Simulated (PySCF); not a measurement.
# C5H9FO3: a tour of settings, part 2 of 2

PySCF 2.14.0. Atoms count from 0. The steps go on from the part before.

### Step 4. J couplings: revPBE/6-31++G**

Job settings and geometry (Å):

```
{"job": {"kind": "j", "xc": "revPBE", "basis": "6-31++G**", "grid": 1}, "charge": 0, "multiplicity": 1}
C      2.472299     0.657276    -0.223898
C      1.570070    -0.568975    -0.244890
C      0.095286    -0.185544    -0.270409
F     -0.154711     0.576817    -1.425119
O     -0.222263     0.599697     0.814213
C     -1.607763     0.843434     0.920914
O     -2.339369    -0.344877     0.915481
C     -2.054364    -1.059030    -0.248831
O     -0.673331    -1.325761    -0.366499
H      3.513577     0.346978    -0.222901
H      2.289258     1.273054    -1.100580
H      2.275115     1.250191     0.664746
H      1.752686    -1.178511    -1.130186
H      1.720037    -1.181605     0.643139
H     -1.763898     1.329986     1.884102
H     -1.931374     1.498601     0.091656
H     -2.552792    -2.026167    -0.181208
H     -2.397222    -0.499248    -1.138052
```

Level: revPBE/6-31++G** indirect spin-spin coupling, non-relativistic, gas phase.

Standard output:

```text
final grid: 68992 points
cycle   1  E = -521.0921447893  dE =  1.322e+00  |g| = 1.076e+00  |ddm| = 4.383e+00
cycle   2  E = -520.6348543933  dE =  4.573e-01  |g| = 1.897e+00  |ddm| = 4.039e+00
cycle   3  E = -521.3088429965  dE = -6.740e-01  |g| = 1.306e-01  |ddm| = 2.870e+00
cycle   4  E = -521.3114993451  dE = -2.656e-03  |g| = 7.274e-02  |ddm| = 3.271e-01
cycle   5  E = -521.3125682277  dE = -1.069e-03  |g| = 2.119e-02  |ddm| = 1.095e-01
cycle   6  E = -521.3126372962  dE = -6.907e-05  |g| = 9.328e-03  |ddm| = 3.574e-02
cycle   7  E = -521.3126554395  dE = -1.814e-05  |g| = 1.232e-03  |ddm| = 1.252e-02
cycle   8  E = -521.3126556780  dE = -2.385e-07  |g| = 6.505e-04  |ddm| = 1.875e-03
cycle   9  E = -521.3126557492  dE = -7.126e-08  |g| = 1.299e-04  |ddm| = 7.595e-04
cycle  10  E = -521.3126557522  dE = -2.993e-09  |g| = 4.580e-05  |ddm| = 2.381e-04
cycle  11  E = -521.3126557527  dE = -4.675e-10  |g| = 1.022e-05  |ddm| = 8.622e-05
converged SCF energy = -521.3126557527

Indirect spin-spin couplings (Hz)
  i      j    bonds     total        FC       PSO       DSO        SD
  0 C    3 F    3      1.716     2.360    -0.717     0.114    -0.042
  0 C    9 H    1    138.770   137.076     1.007     0.687         -
  0 C   10 H    1    141.776   140.173     0.838     0.766         -
  0 C   11 H    1    142.007   140.412     0.831     0.763         -
  0 C   12 H    2     -3.277    -3.307     0.156    -0.125         -
  0 C   13 H    2     -3.290    -3.329     0.163    -0.125         -
  1 C    3 F    2     23.973    25.842    -2.425     0.152     0.405
  1 C    9 H    2     -2.228    -2.278     0.128    -0.077         -
  1 C   10 H    2     -3.854    -3.905     0.082    -0.031         -
  1 C   11 H    2     -3.801    -3.847     0.076    -0.029         -
  1 C   12 H    1    150.857   149.243     0.528     1.085         -
  1 C   13 H    1    148.944   147.328     0.535     1.081         -
  1 C   14 H    4     -0.220    -0.137     0.241    -0.324         -
  1 C   16 H    4     -0.258    -0.185     0.239    -0.312         -
  2 C    3 F    1   -280.254  -282.070    -9.644     1.521     9.939
  2 C    9 H    3      8.902     8.938     0.193    -0.228         -
  2 C   10 H    3      1.798     1.730    -0.206     0.274         -
  2 C   11 H    3      1.519     1.477    -0.231     0.274         -
  2 C   12 H    2     -4.377    -4.464    -0.302     0.389         -
  2 C   13 H    2     -2.135    -2.291    -0.246     0.402         -
  2 C   14 H    3      5.601     5.750     0.298    -0.446         -
  2 C   15 H    3      1.509     1.514    -0.169     0.164         -
  2 C   16 H    3      5.527     5.677     0.298    -0.448         -
  2 C   17 H    3      1.490     1.492    -0.165     0.164         -
  3 F    4 O    2     -5.623    -3.850     2.718    -0.090    -4.402
  3 F    5 C    3      3.942     4.448    -0.488     0.144    -0.162
  3 F    6 O    4     -2.201    -1.716    -0.712     0.081     0.145
  3 F    7 C    3      4.217     4.727    -0.504     0.143    -0.149
  3 F    8 O    2     -6.280    -4.135     2.356    -0.085    -4.416
  3 F    9 H    4     -0.241     0.453     0.472    -1.036    -0.129
  3 F   10 H    4      0.780     1.054    -1.683     1.556    -0.147
  3 F   11 H    4     -0.223    -0.172     0.401    -0.217    -0.235
  3 F   12 H    3      1.355     1.424    -0.071     0.437    -0.435
  3 F   13 H    3     19.558    21.165     0.205    -1.795    -0.017
  3 F   14 H    4     -1.153    -0.278     0.671    -1.418    -0.128
  3 F   15 H    4      0.598     0.443    -1.276     1.685    -0.254
  3 F   16 H    4     -1.223    -0.315     0.635    -1.417    -0.126
  3 F   17 H    4      0.592     0.474    -1.331     1.692    -0.243
  4 O   11 H    4     -0.153    -0.046     0.187    -0.294         -
  4 O   12 H    3     -5.953    -6.128    -0.043     0.219         -
  4 O   13 H    3     -0.268    -0.153     0.004    -0.119         -
  4 O   14 H    2    -11.301   -11.187    -0.061    -0.053         -
  4 O   15 H    2     -2.522    -2.482    -0.006    -0.034         -
  4 O   17 H    4     -0.602    -0.567    -0.125     0.091         -
  5 C   12 H    4      1.362     1.503     0.260    -0.402         -
  5 C   13 H    4     -0.273    -0.188     0.164    -0.249         -
  5 C   14 H    1    183.200   182.423    -0.462     1.239         -
  5 C   15 H    1    175.724   174.862    -0.497     1.358         -
  5 C   16 H    3      6.140     6.368     0.338    -0.566         -
  5 C   17 H    3      1.881     1.857    -0.130     0.154         -
  6 O   14 H    2    -10.402   -10.415     0.003     0.010         -
  6 O   15 H    2     -2.238    -2.276     0.009     0.029         -
  6 O   16 H    2    -10.390   -10.400    -0.002     0.012         -
  6 O   17 H    2     -2.237    -2.274     0.006     0.030         -
  7 C    9 H    5      0.348     0.443     0.197    -0.292         -
  7 C   13 H    4     -0.253    -0.172     0.163    -0.244         -
  7 C   14 H    3      6.090     6.319     0.337    -0.566         -
  7 C   15 H    3      1.906     1.881    -0.127     0.152         -
  7 C   16 H    1    182.981   182.207    -0.460     1.234         -
  7 C   17 H    1    175.811   174.950    -0.494     1.355         -
  8 O    9 H    4     -0.640    -0.681    -0.102     0.143         -
  8 O   10 H    4      0.396     0.304    -0.042     0.133         -
  8 O   11 H    4      0.404     0.310    -0.044     0.139         -
  8 O   12 H    3     -1.334    -1.241     0.066    -0.160         -
  8 O   13 H    3     -0.445    -0.347     0.034    -0.132         -
  8 O   15 H    4     -0.582    -0.549    -0.127     0.095         -
  8 O   16 H    2    -11.088   -10.978    -0.065    -0.046         -
  8 O   17 H    2     -2.550    -2.513    -0.009    -0.028         -
  9 H   10 H    2    -14.823   -14.309     1.970    -2.484         -
  9 H   11 H    2    -14.649   -14.122     1.992    -2.519         -
  9 H   12 H    3      3.201     3.281     0.213    -0.293         -
  9 H   13 H    3      3.001     3.100     0.250    -0.349         -
  9 H   14 H    6     -0.283    -0.006     0.677    -0.955         -
  9 H   15 H    6     -0.315    -0.000     0.756    -1.071         -
  9 H   16 H    6     -0.246     0.056     0.731    -1.033         -
  9 H   17 H    6     -0.365    -0.049     0.764    -1.080         -
 10 H   11 H    2    -14.647   -14.219     1.769    -2.197         -
 10 H   12 H    3      2.999     3.024     0.148    -0.173         -
 10 H   13 H    3     12.140    12.980     1.769    -2.608         -
 10 H   14 H    6     -0.243    -0.006     0.560    -0.797         -
 10 H   16 H    6     -0.326     0.022     0.808    -1.156         -
 10 H   17 H    6     -0.171     0.025     0.448    -0.644         -
 11 H   12 H    3     12.074    12.914     1.766    -2.606         -
 11 H   13 H    3      3.267     3.274     0.104    -0.111         -
 11 H   16 H    6     -0.358    -0.012     0.804    -1.150         -
 11 H   17 H    6     -0.299     0.001     0.703    -1.003         -
 12 H   13 H    2    -14.890   -14.630     1.488    -1.748         -
 12 H   14 H    5     -0.330     0.162     1.133    -1.625         -
 12 H   15 H    5     -0.535    -0.114     0.960    -1.381         -
 12 H   16 H    5     -0.201     0.049     0.639    -0.889         -
 12 H   17 H    5     -0.214     0.025     0.540    -0.779         -
 13 H   14 H    5     -0.276    -0.028     0.586    -0.835         -
 13 H   15 H    5     -0.320     0.132     1.069    -1.522         -
 13 H   16 H    5     -0.261    -0.029     0.561    -0.793         -
 13 H   17 H    5     -0.278     0.163     1.055    -1.496         -
 14 H   15 H    2     -8.071    -7.693     1.337    -1.715         -
 14 H   17 H    4     -1.216    -0.613     1.240    -1.843         -
 15 H   16 H    4     -1.213    -0.610     1.240    -1.843         -
 15 H   17 H    4      0.586    -0.065    -1.561     2.212         -
 16 H   17 H    2     -8.010    -7.626     1.351    -1.735         -
```

Run time: 40 s. Hardware: 1 thread of Arm Neoverse V1, shared host; peak memory 0.73 GiB.

The basis is not made for couplings: without tight functions at the nuclei these values are rough.

Key values: J(C2,F3) -280.3 Hz, J(C5,H14) 183.1 Hz, J(C5,H15) 175.8 Hz (means over like pairs).

### Step 5. NMR shieldings: BP86/pcSseg-1 in dichloromethane

The job, as its differences from that of step 4:

```diff
@@ -1,2 +1,2 @@
-{"job": {"kind": "j", "xc": "revPBE", "basis": "6-31++G**", "grid": 1}, "charge": 0, "multiplicity": 1}
+{"job": {"kind": "nmr", "xc": "BP86", "basis": "pcSseg-1", "solvent": "dichloromethane", "pop": false}, "charge": 0, "multiplicity": 1}
 C      2.472299     0.657276    -0.223898
```

With the program's defaults for keys left out, this is: GIAO BP86/pcSseg-1 NMR shielding, non-relativistic, IEF-PCM dichloromethane.

Standard output:

```text
coarse grid: 15360 points
cycle   1  E = -521.0605083582  dE =  1.320e+00  |g| = 1.164e+00  |ddm| = 3.710e+00
cycle   2  E = -520.6151789965  dE =  4.453e-01  |g| = 1.979e+00  |ddm| = 1.874e+00
cycle   3  E = -521.2891919766  dE = -6.740e-01  |g| = 1.347e-01  |ddm| = 1.233e+00
cycle   4  E = -521.2922375830  dE = -3.046e-03  |g| = 6.462e-02  |ddm| = 1.367e-01
cycle   5  E = -521.2931139712  dE = -8.764e-04  |g| = 1.935e-02  |ddm| = 5.669e-02
cycle   6  E = -521.2931656489  dE = -5.168e-05  |g| = 9.221e-03  |ddm| = 1.647e-02
cycle   7  E = -521.2931803892  dE = -1.474e-05  |g| = 1.224e-03  |ddm| = 6.459e-03
cycle   8  E = -521.2931806789  dE = -2.897e-07  |g| = 4.222e-04  |ddm| = 1.319e-03
final grid: 149616 points
cycle   9  E = -521.4237791051  dE = -9.025e-05  |g| = 1.472e-02  |ddm| = 4.510e-02
cycle  10  E = -521.4236978934  dE =  8.121e-05  |g| = 2.616e-02  |ddm| = 2.152e-02
cycle  11  E = -521.4238141972  dE = -1.163e-04  |g| = 1.439e-03  |ddm| = 1.483e-02
cycle  12  E = -521.4238145856  dE = -3.884e-07  |g| = 6.119e-04  |ddm| = 1.360e-03
cycle  13  E = -521.4238146440  dE = -5.836e-08  |g| = 1.595e-04  |ddm| = 4.450e-04
cycle  14  E = -521.4238146204  dE =  2.355e-08  |g| = 4.518e-05  |ddm| = 1.194e-04
cycle  15  E = -521.4238146208  dE = -3.815e-10  |g| = 1.276e-05  |ddm| = 3.854e-05
converged SCF energy = -521.4238146208

GIAO shielding tensors (ppm)
atom      isotropic    diamagn.    paramagn.     s11        s22        s33       span
  0 C      174.262     246.669     -72.408    166.715    172.043    184.026     17.311
  1 C      144.359     248.023    -103.664    127.871    136.179    169.027     41.157
  2 C       51.508     248.129    -196.621     38.774     45.096     70.654     31.880
  3 F      286.313     479.960    -193.647    156.077    329.079    373.782    217.705
  4 O      197.042     402.906    -205.863    139.866    182.682    268.579    128.714
  5 C       87.808     243.909    -156.101     65.219     84.831    113.375     48.156
  6 O      233.319     396.516    -163.197    162.741    212.298    324.918    162.177
  7 C       88.121     243.663    -155.543     65.994     85.050    113.318     47.324
  8 O      190.943     401.555    -210.611    134.118    179.583    259.130    125.012
  9 H       30.721      27.037       3.685     26.255     27.725     38.184     11.928
 10 H       30.602      29.852       0.750     25.821     29.956     36.029     10.208
 11 H       30.484      30.380       0.104     25.549     30.146     35.758     10.210
 12 H       29.716      30.374      -0.659     25.573     29.498     34.075      8.502
 13 H       29.769      31.040      -1.270     25.418     29.508     34.383      8.965
 14 H       26.230      28.127      -1.896     21.948     25.623     31.121      9.173
 15 H       25.626      29.706      -4.079     21.069     25.434     30.375      9.306
 16 H       26.240      27.434      -1.195     21.999     25.403     31.317      9.319
 17 H       25.580      29.274      -3.694     21.099     25.312     30.328      9.230
```

Run time: 24 s. Hardware: 1 thread of Arm Neoverse V1, shared host; peak memory 0.81 GiB.

Shifts follow as δ = σ(reference) − σ, with reference shieldings (ppm) from runs at the same level and on the same kind of geometry: ¹H TMS 31.69, ¹³C TMS 183.1. The references are single molecules in the same continuum. Atoms listed in one row are averaged.

```
       atoms                                    environment  σ (ppm)  δ (ppm)
          C2                 sp3 carbon bearing two oxygens     51.5    131.6
      C5, C7                 sp3 carbon bearing two oxygens     88.0     95.1
          C1                                        sp3 CH2    144.4     38.7
          C0                                  methyl carbon    174.3      8.8
    H15, H17  hydrogen on an sp3 carbon bearing two oxygens    25.60     6.08
    H14, H16  hydrogen on an sp3 carbon bearing two oxygens    26.24     5.45
    H12, H13                         hydrogen on an sp3 CH2    29.74     1.94
H9, H10, H11                    hydrogen on a methyl carbon    30.60     1.08
          F3                      fluorine on an sp3 carbon    286.3        –
      O4, O8                                   ether oxygen    194.0        –
          O6                                   ether oxygen    233.3        –
```

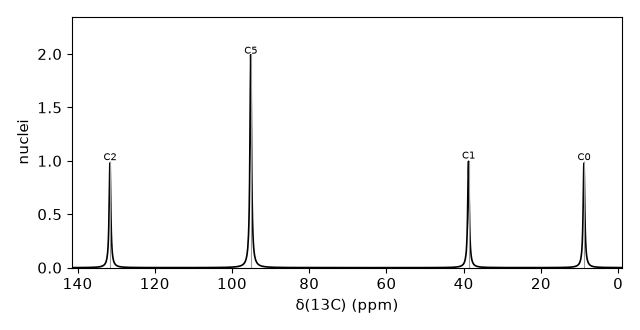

¹³C lines at the computed shifts, without couplings. Lines are broadened to a width of 0.49 ppm (Lorentzian).

Ring of atoms C2, O4, C5, O6, C7, O8: NICS(0) -1.7, NICS(1) -0.7, NICS(1)zz 4.1 ppm (means of both faces).

### Step 6. Shielding tensors: PBE0/cc-pVDZ-PP

The job, as its differences from that of step 5:

```diff
@@ -1,2 +1,2 @@
-{"job": {"kind": "nmr", "xc": "BP86", "basis": "pcSseg-1", "solvent": "dichloromethane", "pop": false}, "charge": 0, "multiplicity": 1}
+{"job": {"kind": "nmr", "xc": "PBE0", "basis": "cc-pVDZ-PP", "pop": true, "grid": 0, "scf": {"max_cycle": 89}}, "charge": 0, "multiplicity": 1}
 C      2.472299     0.657276    -0.223898
```

Method: PBE0/cc-pVDZ-PP.

Standard output:

```text
KeyError: 'Element c (Z=6) not found in basis cc-pVDZ-PP version 0'
```

Run time: 0.01 s. Hardware: 1 thread of Arm Neoverse V1, shared host.

**What went wrong.** The basis cc-pVDZ-PP has no functions for an element of the molecule, so the input was refused before any integral. The remedy is to choose a basis that covers all elements.

### Step 7. Comparing the runs: spin-spin couplings

Couplings (Hz), each a mean over the pairs like the one named, with basis size and wall time:

```
             run   C2–F3  C5–H15  C5–H14  C1–H12  C0–H9  C1–F3  O4–H14  functions   time
 HCTH407/pcseg-1  -288.8   165.7   164.8   135.0  127.8   27.2   -11.8        171   36 s
     PBE0/STO-3G  -236.1   114.4   122.8   107.0  105.9   10.0    -8.7         54  7.5 s
revPBE/6-31++G**  -280.3   175.8   183.1   149.9  140.9   24.0   -11.2        216   40 s
```

### Step 8. Results

The summary covers parts 1 to 2.

| quantity | value |
| --- | --- |
| largest coupling of the table (HCTH407/pcseg-1) | ¹J(C,F) C2–F3, -288.8 Hz |
| ¹³C shifts against TMS (BP86/pcSseg-1, dichloromethane, means over atoms taken as alike) | 131.6, 95.1, 38.7, 8.8 ppm |
| ¹H shifts against TMS (BP86/pcSseg-1, dichloromethane, means over atoms taken as alike) | 6.08, 5.45, 1.94, 1.08 ppm |
| shieldings of F, O (BP86/pcSseg-1, dichloromethane, a mean where the table joins atoms) | F3 286.3, O4 194.0, O6 233.3 ppm |
| range of J(C2,F3), mean over like pairs | -288.8 to -236.1 Hz |
| property runs in this session | 5, of which 1 failed and 1 gave unsound results |

What this shows: Single values in the summary come from the first run of each kind that ended normally (HCTH407/pcseg-1; BP86/pcSseg-1), which need not be the best level. In the run at HCTH407/pcseg-1, the largest coupling of the table is C2–F3, -288.8 Hz, of which the Fermi-contact term gives -289.8 Hz. Couplings across rotatable bonds belong to this one conformer; where others are populated, the observed values are averages. At BP86/pcSseg-1: The widest tensor belongs to F3: span 218 ppm, with a paramagnetic part of -194 ppm. The coupling C2–F3, as a mean over pairs of its kind, runs from -288.8 Hz (HCTH407/pcseg-1) to -236.1 Hz (PBE0/STO-3G). Couplings from bases without tight functions are rough.
